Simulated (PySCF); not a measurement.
**Run report: C₄H₂N₂S, NMR shielding calculation**

System: C₄H₂N₂S, SMILES C#Cc1ncns1.
Method: GIAO PBE0/pcSseg-1 NMR shielding, non-relativistic, gas phase (PySCF 2.14.0).

The geometry comes from this level: GFN2-xTB. Figures and captions count atoms from 1; the log counts them from 0 in places.

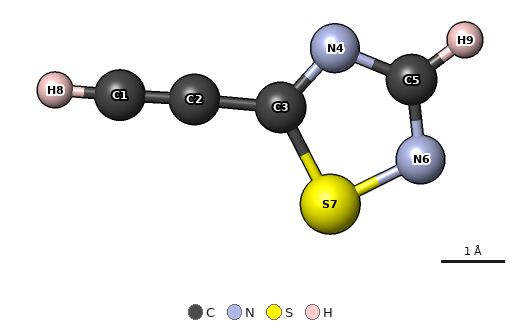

*The input geometry (ball-and-stick view, seen on its broad side; atoms are numbered from 1 in the order of the input).*

Bond lengths as drawn: C–C 1.20 to 1.39 Å, C–H 1.05 to 1.07 Å, C–N 1.30 to 1.34 Å, C–S 1.76 Å and N–S 1.62 Å.

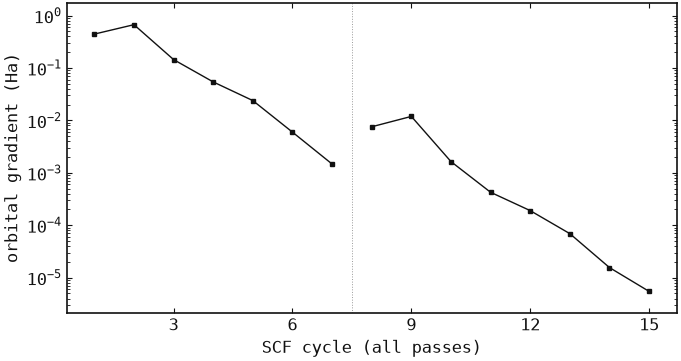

*Convergence of the self-consistent field: orbital gradient against the SCF cycle. The dotted line marks the change from a coarse to the final integration grid.*

The first 7 cycles use a coarse grid, the final grid takes over at cycle 8, and the field converges after 15 cycles in all.

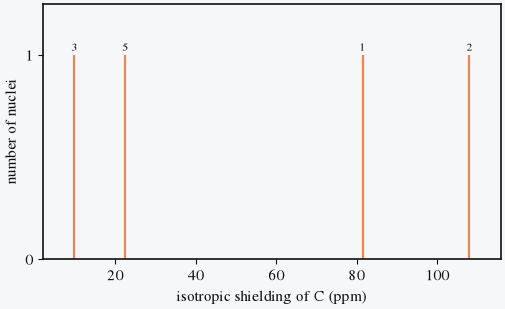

*Isotropic shieldings of the carbon nuclei in this fixed geometry, labelled by atom number; shielding grows to the right, so chemical shift grows to the left.*

The least shielded is C3 (9.8 ppm), the most shielded C2 (108.0 ppm).

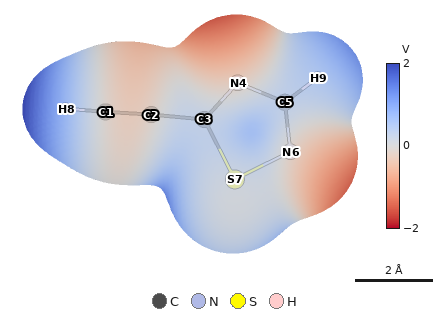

*The molecular electrostatic potential painted on the density surface at 0.002 e/bohr³, seen face on; the colour scale runs from red (negative) to blue (positive).*

Its dipole moment is 1.87 D.

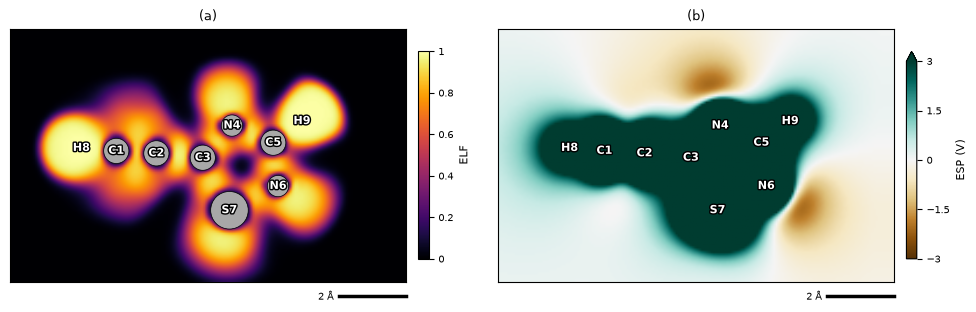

*(a) electron localisation function; (b) molecular electrostatic potential on the molecular plane. Grey discs, where drawn, cover atomic cores.*

C–C (1.20 Å): the ELF peaks at about 0.90 between the atoms (a double or triple bond). C–N (1.30 Å): the ELF peaks at about 0.90 between the atoms (a multiple bond by its length, whose ELF region spreads away from the axis). S–N (1.62 Å): the ELF peaks at about 0.85 between the atoms, as expected for localised, shared-pair bonding. C–S (1.76 Å): the ELF peaks at about 0.90 between the atoms, which marks a shared electron pair. C–H (1.05 Å): the ELF climbs to about 1 towards the hydrogen, as it does in any bond to H; a covalent bond by its length.

The input and output of the run follow.

**Input file**
```
{"job": {"kind": "nmr", "xc": "PBE0", "basis": "pcSseg-1"}, "charge": 0, "multiplicity": 1}
C      2.737718     0.057265     0.222018
C      1.540045     0.048876     0.116469
C      0.153051     0.082303    -0.024172
N     -0.686318    -0.853228     0.303903
C     -1.933561    -0.460295     0.020824
N     -2.117888     0.719427    -0.506824
S     -0.692426     1.473573    -0.703607
H      3.782035     0.042803     0.321569
H     -2.769094    -1.104731     0.224641
```

The first line tells a small driver script what to run in PySCF; the rest is the geometry in Å.

Launched with:
```bash
OMP_NUM_THREADS=1 python <driver script> task.json out
```

**The program's output**
```
coarse grid: 9336 points
cycle   1  E = -660.6529206672  dE =  1.514e+00  |g| = 4.434e-01  |ddm| = 3.476e+00
cycle   2  E = -660.5986328281  dE =  5.429e-02  |g| = 6.706e-01  |ddm| = 1.314e+00
cycle   3  E = -660.6931891810  dE = -9.456e-02  |g| = 1.447e-01  |ddm| = 8.405e-01
cycle   4  E = -660.6977778746  dE = -4.589e-03  |g| = 5.423e-02  |ddm| = 1.843e-01
cycle   5  E = -660.6983761310  dE = -5.983e-04  |g| = 2.388e-02  |ddm| = 6.040e-02
cycle   6  E = -660.6985100268  dE = -1.339e-04  |g| = 5.973e-03  |ddm| = 2.565e-02
cycle   7  E = -660.6985192451  dE = -9.218e-06  |g| = 1.471e-03  |ddm| = 6.205e-03
final grid: 89312 points
cycle   8  E = -660.7405041137  dE = -1.813e-05  |g| = 7.560e-03  |ddm| = 5.758e-02
cycle   9  E = -660.7404827857  dE =  2.133e-05  |g| = 1.192e-02  |ddm| = 1.915e-02
cycle  10  E = -660.7405169313  dE = -3.415e-05  |g| = 1.637e-03  |ddm| = 1.302e-02
cycle  11  E = -660.7405176092  dE = -6.779e-07  |g| = 4.251e-04  |ddm| = 1.816e-03
cycle  12  E = -660.7405176419  dE = -3.277e-08  |g| = 1.899e-04  |ddm| = 4.623e-04
cycle  13  E = -660.7405176497  dE = -7.820e-09  |g| = 6.906e-05  |ddm| = 2.529e-04
cycle  14  E = -660.7405176509  dE = -1.160e-09  |g| = 1.556e-05  |ddm| = 7.609e-05
cycle  15  E = -660.7405176510  dE = -4.968e-11  |g| = 5.463e-06  |ddm| = 1.764e-05
converged SCF energy = -660.7405176510

GIAO shielding tensors (ppm)
atom      isotropic    diamagn.    paramagn.     s11        s22        s33       span
  0 C       81.522     259.041    -177.519     27.590     42.183    174.794    147.203
  1 C      108.029     242.318    -134.289     10.794     11.545    301.747    290.954
  2 C        9.807     264.380    -254.574    -85.244     14.539    100.125    185.368
  3 N      -81.016     327.097    -408.113   -350.507   -108.694    216.152    566.660
  4 C       22.493     250.234    -227.742    -43.098     28.899     81.677    124.775
  5 N      -65.915     331.418    -397.333   -298.978    -98.126    199.358    498.336
  6 S       17.377    1056.696   -1039.319   -264.356     96.197    220.291    484.647
  7 H       27.744      33.448      -5.704     24.210     24.954     34.068      9.858
  8 H       23.001      27.989      -4.988     18.855     23.743     26.406      7.552
```

**Results in brief**

- outcome: converged
- total energy: −660.740518 hartree
- HOMO: −7.78 eV
- LUMO: −2.23 eV
- dipole moment: 1.87 D
- isotropic shielding, C: 9.8 to 108.0 ppm
- isotropic shielding, N: −81.0 to −65.9 ppm
- isotropic shielding, S: 17.4 ppm
- isotropic shielding, H: 23.0 to 27.7 ppm
- hardware: 1 CPU thread, shared host
- wall time: 14 s
- peak memory: 0.8 GiB

Hardware used: one thread of Arm Neoverse V1. The machine was shared with other jobs.
